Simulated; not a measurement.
Run report: W, single-point calculation

The run: single-point calculation of W (Fm-3m, 1 atom in the cell). Method and program: DFT, LDA, all-electron LAPW.

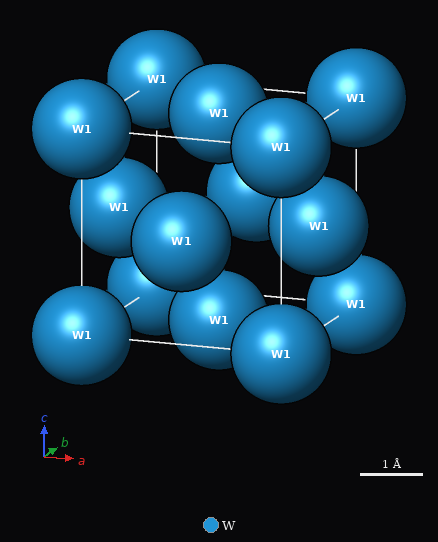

*The input geometry (spheres-only view of the cell 4 times as large as that of the calculation, set on its symmetry axes, seen slightly off an axis; atoms are numbered from 1 in the order of the input). An atom can appear more than once, as a periodic image.*

**Outcome**

| quantity | value |
| --- | --- |
| outcome | refused by the program |
| space group (tolerance 0.01 Å) | Fm-3m (225) |
| hardware | 1 thread of Arm Neoverse V1, 112 GiB of memory available, shared host |

**What went wrong**

Settings chosen away from the usual ones: crystal.symmetry = {"detect": false}, scf.lower_state_search = "off". The program refused the input: “memory limit exceeded: the `scf loop` phase needs 2.29 GiB against the run's memory maximum of 2.00 GiB; largest carriers: full-potential states 0.82 GiB, full-potential basis 0.70 GiB, wavefunctions 0.33 GiB, unmodelled-tail allowance 0.28 GiB, full-potential band sums 0.11 GiB; a smaller basis.ecutwfc or, where none is typed, a larger hamiltonian.pseudopotentials.lapw.basis_error lowers the `full-potential` rows, and so do fewer k-points and bands; a later phase of this entry needs more than this one
”

**The input**
```yaml
crystal:
  lattice:
    - [0.0, 1.7466561961, 1.7466561961]
    - [1.7466561961, 0.0, 1.7466561961]
    - [1.7466561961, 1.7466561961, 0.0]
  atoms:
    - { symbol: W, position: [0.0, 0.0, 0.0] }
  symmetry: { detect: false }
kpoints:
  mp_grid: { grid: [16, 16, 16] }
  band_path:
    path:
      - [0.0, 0.0, 0.0]
      - [0.5, 0.0, 0.5]
      - [0.625, 0.25, 0.625]
      - [0.375, 0.375, 0.75]
      - [0.0, 0.0, 0.0]
      - [0.5, 0.5, 0.5]
      - [0.5, 0.25, 0.75]
      - [0.5, 0.0, 0.5]
    npoints: 8
scf:
  occupations: { method: fermi_dirac, width: 0.08 }
  lower_state_search: "off"
hamiltonian:
  xc: lda
  pseudopotentials: { kind: all_electron, lapw: { basis_error: 0.001 } }
output:
  forces: true
  stress: true
  eigenvalues: true
  populations: true
```

Run as:
```bash
dft run input.yaml --threads 1 --pin off --max-ram 2048MiB --backend cpu --events-out ev --progress --plain --runs-dir out
```

**The program's output**
```
W: projections on atomic orbitals take those of the free atom 1s2 2s2 2p6 3s2 3p6 3d10 4s2 4p6 4d10 4f14 5s2 5p6 5d4 6s2, of charge +0.00 (hamiltonian.pseudopotentials.projection_atoms)
LAPW: plane waves up to 9.940 Å⁻¹, error target 1.0e-3 eV per atom; small_component_spin mean_spin; W in spheres of 1.235 Å, 44 of its electrons in bands, Dirac shells [] (how accurate: hamiltonian.pseudopotentials.lapw.basis_error, Limitations)
Engine: dft, aarch64-unknown-linux-gnu
Pseudopotentials: kind: all_electron
Pseudopotential: W, LAPW, valence charge 44, lapw/all_electron/scalar/gaussian/W, Koelling and Harmon's equation, gaussian nucleus
Functional definition: SPW92
  exchange = slater_x
  correlation = pw_c
name one with --spill-dir DIR, on a local disk that has 419.9 MiB free on top of a fifth of its size, which is kept free (a 1 TiB disk: 205.21 GiB free)
with nothing else changed it takes a maximum of at least 2.29 GiB, with nothing to spare, and 2.52 GiB leaves up to a tenth: --max-ram 2.52GiB where that set the maximum, else more of the term that did, and with no share typed, where 2.52 GiB is over 0.88 of the host's memory or its container's limit, a share of 0.88 or more that holds the maximum too (--max-ram-frac F), where one does; The budget is ten elevenths of this run's memory maximum, which was set by `override`, `--max-ram`. Only more of that lifts it, as far as the next of its terms, where there is one: `probe`, the memory found free on the host or within its container's limit (plus what this process already holds); `hard-limit-fraction`, `--max-ram-frac`'s share of the host's memory or its container's limit, at most the whole. Or run on fewer --threads (every phase holds memory for each worker), or reduce the deck (k-points, bands, cutoff, basis.xc_grid; a resume cannot: its deck is fixed); --dry-run prints the memory plan (there is none under scf.eigensolver.kind: dense, nor of a phonons: deck that is refused for the q-mesh of its integrals; under relax.cell it leaves out what runs after the relaxation; the manual's page Python interface lists what else it leaves out, under The engine at run.memory_plan())
```

The run behind this lasted 2.3 s of wall time on one thread of Arm Neoverse V1. The machine was shared, and the program was a development build.
